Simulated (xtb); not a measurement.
## Geometry relaxation, with input and output: CBr4 (part 1 of 3)

The run: geometry relaxation of CBr4 (carbon tetrabromide). Method and program: GFN1-xTB (xtb 6.7.1 later snapshot).

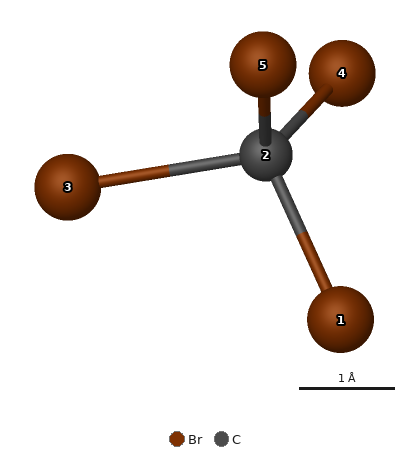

**Figure 1.** The input geometry (ball-and-stick view, seen at a tilt; atoms are numbered from 1 in the order of the input). Bond lengths as drawn: Br–C 1.81 to 2.15 Å.

The input (geom.xyz):
```
5

Br     0.23020000    -0.91416000     1.71388000
C      0.02573000    -0.12957000    -0.05646000
Br    -1.32795000     1.52428000     0.15424000
Br    -0.54416000    -1.30520000    -1.31592000
Br     1.62672000     0.70756000    -0.44605000
```

File .CHRG:
```
0
```

File .UHF:
```
0
```

File input.inp:
```
$opt
   engine=lbfgs
$end
```

Command:
```bash
xtb geom.xyz -o tight --gfn 1 -I input.inp > xtb.out 2> xtb.err
```

Output:
```
* xtb version 6.7.1
   ID    Z sym.   atoms
    1   35 Br     1, 3-5
    2    6 C      2

           -------------------------------------------------
          |                Calculation Setup                |
           -------------------------------------------------

          program call               : xtb geom.xyz -o tight --gfn 1 -I input.inp
          coordinate file            : geom.xyz
          omp threads                :                     1

           -------------------------------------------------
          |                 G F N 1 - x T B                 |
           -------------------------------------------------

      * Hamiltonian:
        H0-scaling (s, p, d)           1.850000    2.250000    2.000000
        zeta-weighting                 0.000000
      * Dispersion:
        s8                             2.400000
        a1                             0.630000
        a2                             5.000000
        s9                             0.000000
      * Repulsion:
        kExp                           1.500000
        rExp                           1.000000
      * Coulomb:
        alpha                          2.000000
        third order                    atomic
        anisotropic                    false
      * Halogen bond correction:
        rad-scale                      1.300000
        damping                        0.440000

          ...................................................
          :                      SETUP                      :
          :.................................................:
          :  # basis functions                  44          :
          :  # atomic orbitals                  40          :
          :  # shells                           14          :
          :  # electrons                        32          :
          :  # halogen bonds                     0          :
          :  max. iterations                   250          :
          :  Hamiltonian                  GFN1-xTB          :
          :  restarted?                      false          :
          :  GBSA solvation                  false          :
          :  PC potential                    false          :
          :  electronic temp.          300.0000000     K    :
          :  accuracy                    1.0000000          :
          :  -> integral cutoff          0.2500000E+02      :
          :  -> integral neglect         0.1000000E-07      :
          :  -> SCF convergence          0.1000000E-05 Eh   :
          :  -> wf. convergence          0.2000000E-04 e    :
          :  Broyden damping             0.4000000          :
          :  net charge                          0          :
          :  unpaired electrons                  0          :
          ...................................................

 iter      E             dE          RMSdq      gap      omega  full diag
   1    -17.4513013 -0.174513E+02  0.543E+00    3.99       0.0  T
   2    -17.5008284 -0.495271E-01  0.606E+00    2.57       1.0  T
   3    -17.6278739 -0.127045E+00  0.242E+00    3.23       1.0  T
   4    -17.6219782  0.589567E-02  0.925E-01    3.00       1.0  T
   5    -17.6279731 -0.599490E-02  0.219E-01    3.21       1.0  T
   6    -17.6282590 -0.285918E-03  0.498E-02    3.22       1.0  T
   7    -17.6282748 -0.157517E-04  0.289E-03    3.23      15.5  T
   8    -17.6282748 -0.307634E-07  0.150E-03    3.23      29.7  T
   9    -17.6282748 -0.139279E-07  0.764E-05    3.23     585.5  T
  10    -17.6282748 -0.390159E-10  0.192E-06    3.23   23292.6  T

   *** convergence criteria satisfied after 10 iterations ***

         #    Occupation            Energy/Eh            Energy/eV
      -------------------------------------------------------------
         1        2.0000           -0.7620207             -20.7356
       ...           ...                  ...                  ...
        10        2.0000           -0.4734106             -12.8822
        11        2.0000           -0.4582100             -12.4685
        12        2.0000           -0.4541887             -12.3591
        13        2.0000           -0.4461576             -12.1406
        14        2.0000           -0.4431005             -12.0574
        15        2.0000           -0.4349398             -11.8353
        16        2.0000           -0.4313754             -11.7383 (HOMO)
        17                         -0.3126580              -8.5079 (LUMO)
        18                         -0.2727703              -7.4225
        19                         -0.2513636              -6.8400
        20                         -0.2389596              -6.5024
        21                         -0.1401436              -3.8135
       ...                                ...                  ...
        40                          0.4149905              11.2925
      -------------------------------------------------------------
                  HL-Gap            0.1187174 Eh            3.2305 eV
             Fermi-level           -0.3720167 Eh          -10.1231 eV

 SCC (total)                   0 d,  0 h,  0 min,  0.008 sec
 SCC setup                      ...        0 min,  0.000 sec (  0.809%)
 Dispersion                     ...        0 min,  0.000 sec (  0.305%)
 classical contributions        ...        0 min,  0.000 sec (  0.068%)
 integral evaluation            ...        0 min,  0.002 sec ( 24.245%)
 iterations                     ...        0 min,  0.003 sec ( 37.580%)
 molecular gradient             ...        0 min,  0.003 sec ( 34.956%)
 printout                       ...        0 min,  0.000 sec (  1.852%)

         :::::::::::::::::::::::::::::::::::::::::::::::::::::
         ::                     SUMMARY                     ::
         :::::::::::::::::::::::::::::::::::::::::::::::::::::
         :: total energy             -17.585940718539 Eh    ::
         :: gradient norm              0.109276913781 Eh/a0 ::
         :: HOMO-LUMO gap              3.230465451827 eV    ::
         ::.................................................::
         :: SCC energy               -17.628274798144 Eh    ::
         :: -> electrostatic           0.010256516209 Eh    ::
         :: repulsion energy           0.045661360589 Eh    ::
         :: dispersion energy         -0.003327280983 Eh    ::
         :: halogen bond corr.         0.000000000000 Eh    ::
         :: add. restraining           0.000000000000 Eh    ::
         :: total charge              -0.000000000000 e     ::
         :::::::::::::::::::::::::::::::::::::::::::::::::::::

      -----------------------------------------------------------
     |                       L-ANC optimizer                     |
      -----------------------------------------------------------
          low memory version by Sebastian Ehlert

          ...................................................
          :                      SETUP                      :
          :.................................................:
          :   energy convergence        0.1000000E-05 Eh    :
          :   grad. convergence         0.8000000E-03 Eh/a0 :
          :   optimization log               true           :
          :   writing optlog all                1     steps :
          :   Hessian reset                    20     steps :
          :   maximium step len.        1.0000000     a0    :
          :   LBFGS images                     20           :
          ...................................................
 * calculating model hessian...
Using Lindh-Hessian (1995)
 Shifting diagonal of input Hessian by    1.1485180808231235E-002
 Lowest  eigenvalues of input Hessian
    0.010000    0.000000    0.000000    0.000000    0.000000    0.000000
    0.000000    0.013739    0.020309    0.029172    0.039238    0.169918
    0.412261    0.675818    0.898197
 Highest eigenvalues
    0.029172    0.039238    0.169918    0.412261    0.675818    0.898197

........................................................................
.............................. CYCLE    1 ..............................
........................................................................

 iter      E             dE          RMSdq      gap      omega  full diag
   1    -17.6298729 -0.176299E+02  0.406E-01    3.49       0.0  T
   2    -17.6312774 -0.140445E-02  0.275E-01    3.72       1.0  T
   3    -17.6317933 -0.515986E-03  0.807E-02    3.67       1.0  T
   4    -17.6317907  0.268368E-05  0.706E-02    3.68       1.0  T
   5    -17.6318053 -0.146864E-04  0.225E-03    3.67      19.8  T
   6    -17.6318054 -0.583873E-07  0.218E-04    3.67     204.7  T
   7    -17.6318054 -0.408725E-09  0.335E-05    3.67    1333.5  T
   8    -17.6318054 -0.157740E-11  0.207E-05    3.67    2165.4  T
     SCC iter.                  ...        0 min,  0.002 sec
     gradient                   ...        0 min,  0.003 sec
 * total energy  :   -17.6015743 Eh     change       -0.1563354E-01 Eh
   gradient norm :     0.0423603 Eh/a0  converged?    E=F G=F D=F
   step length   :     0.4452873 a0

........................................................................
.............................. CYCLE    2 ..............................
........................................................................

 iter      E             dE          RMSdq      gap      omega  full diag
   1    -17.6241339 -0.176241E+02  0.561E-01    3.52       0.0  T
   2    -17.6272861 -0.315227E-02  0.331E-01    3.56       1.0  T
   3    -17.6281319 -0.845822E-03  0.105E-01    3.63       1.0  T
   4    -17.6281359 -0.397389E-05  0.815E-02    3.62       1.0  T
   5    -17.6281551 -0.191708E-04  0.324E-03    3.63      13.8  T
   6    -17.6281552 -0.782009E-07  0.520E-04    3.63      86.1  T
   7    -17.6281552 -0.183018E-08  0.712E-05    3.63     627.8  T
   8    -17.6281552 -0.101608E-10  0.308E-06    3.63   14521.0  T
     SCC iter.                  ...        0 min,  0.002 sec
     gradient                   ...        0 min,  0.003 sec
 * total energy  :   -17.5958128 Eh     change        0.5761472E-02 Eh
   gradient norm :     0.0761612 Eh/a0  converged?    E=F G=F D=F
   step length   :     0.5526083 a0

........................................................................
.............................. CYCLE    3 ..............................
........................................................................

 iter      E             dE          RMSdq      gap      omega  full diag
   1    -17.6288508 -0.176289E+02  0.367E-01    3.59       0.0  T
   2    -17.6300313 -0.118054E-02  0.195E-01    3.73       1.0  T
   3    -17.6302912 -0.259886E-03  0.700E-02    3.71       1.0  T
   4    -17.6302850  0.623672E-05  0.346E-02    3.72       1.3  T
   5    -17.6302919 -0.692805E-05  0.798E-04    3.71      56.0  T
   6    -17.6302919 -0.443626E-08  0.107E-04    3.71     418.9  T
   7    -17.6302919 -0.124018E-09  0.223E-05    3.71    2007.5  T
     SCC iter.                  ...        0 min,  0.002 sec
     gradient                   ...        0 min,  0.003 sec
 * total energy  :   -17.6041377 Eh     change       -0.8324894E-02 Eh
   gradient norm :     0.0144187 Eh/a0  converged?    E=F G=F D=F
   step length   :     0.4252580 a0

........................................................................
.............................. CYCLE    4 ..............................
........................................................................

 iter      E             dE          RMSdq      gap      omega  full diag
   1    -17.6317149 -0.176317E+02  0.117E-01    3.78       0.0  T
   2    -17.6318192 -0.104325E-03  0.991E-02    3.70       1.0  T
   3    -17.6318607 -0.414707E-04  0.401E-02    3.72       1.1  T
   4    -17.6318583  0.239795E-05  0.309E-02    3.73       1.4  T
   5    -17.6318617 -0.342788E-05  0.883E-05    3.73     506.2  T
   6    -17.6318617 -0.544027E-10  0.277E-05    3.73    1611.6  T
   7    -17.6318617 -0.459721E-11  0.147E-05    3.73    3052.3  T
     SCC iter.                  ...        0 min,  0.002 sec
     gradient                   ...        0 min,  0.003 sec
 * total energy  :   -17.6018393 Eh     change        0.2298394E-02 Eh
   gradient norm :     0.0248026 Eh/a0  converged?    E=F G=F D=F
   step length   :     0.3867151 a0

........................................................................
.............................. CYCLE    5 ..............................
........................................................................

 iter      E             dE          RMSdq      gap      omega  full diag
   1    -17.6331082 -0.176331E+02  0.103E-01    3.79       0.0  T
   2    -17.6332278 -0.119635E-03  0.622E-02    3.82       1.0  T
   3    -17.6332517 -0.239312E-04  0.211E-02    3.82       2.1  T
   4    -17.6332514  0.363845E-06  0.115E-02    3.82       3.9  T
   5    -17.6332520 -0.582236E-06  0.772E-05    3.82     579.6  T
   6    -17.6332520 -0.459615E-10  0.159E-05    3.82    2820.9  T
     SCC iter.                  ...        0 min,  0.002 sec
     gradient                   ...        0 min,  0.003 sec
 * total energy  :   -17.6048227 Eh     change       -0.2983441E-02 Eh
   gradient norm :     0.0041868 Eh/a0  converged?    E=F G=F D=F
   step length   :     0.2850564 a0

........................................................................
.............................. CYCLE    6 ..............................
........................................................................

 iter      E             dE          RMSdq      gap      omega  full diag
   1    -17.6317515 -0.176318E+02  0.390E-02    3.73       0.0  T
   2    -17.6317625 -0.109250E-04  0.229E-02    3.72       2.0  T
   3    -17.6317653 -0.285725E-05  0.113E-02    3.72       4.0  T
   4    -17.6317652  0.130515E-06  0.622E-03    3.72       7.2  T
   5    -17.6317654 -0.231869E-06  0.851E-06    3.72    5253.9  T
   6    -17.6317654 -0.138556E-12  0.377E-06    3.72   11859.3  T
     SCC iter.                  ...        0 min,  0.001 sec
     gradient                   ...        0 min,  0.003 sec
 * total energy  :   -17.6036679 Eh     change        0.1154819E-02 Eh
   gradient norm :     0.0130760 Eh/a0  converged?    E=F G=F D=F
   step length   :     0.2503512 a0

........................................................................
.............................. CYCLE    7 ..............................
........................................................................

 iter      E             dE          RMSdq      gap      omega  full diag
   1    -17.6330756 -0.176331E+02  0.327E-02    3.82       0.0  T
   2    -17.6330839 -0.827966E-05  0.193E-02    3.82       2.3  T
   3    -17.6330859 -0.202901E-05  0.963E-03    3.82       4.6  T
   4    -17.6330858  0.129426E-06  0.506E-03    3.82       8.8  T
   5    -17.6330860 -0.183766E-06  0.916E-06    3.82    4882.2  T
   6    -17.6330860 -0.223821E-12  0.259E-06    3.82   17296.8  T
     SCC iter.                  ...        0 min,  0.001 sec
     gradient                   ...        0 min,  0.003 sec
 * total energy  :   -17.6049058 Eh     change       -0.1237881E-02 Eh
   gradient norm :     0.0014002 Eh/a0  converged?    E=F G=F D=F
   step length   :     0.2044406 a0

........................................................................
.............................. CYCLE    8 ..............................
........................................................................
```

Timing: the xtb run behind this (5 atoms in its input) took 0.099 s on one thread of Arm Neoverse V1. The host was shared, so the time is rough.
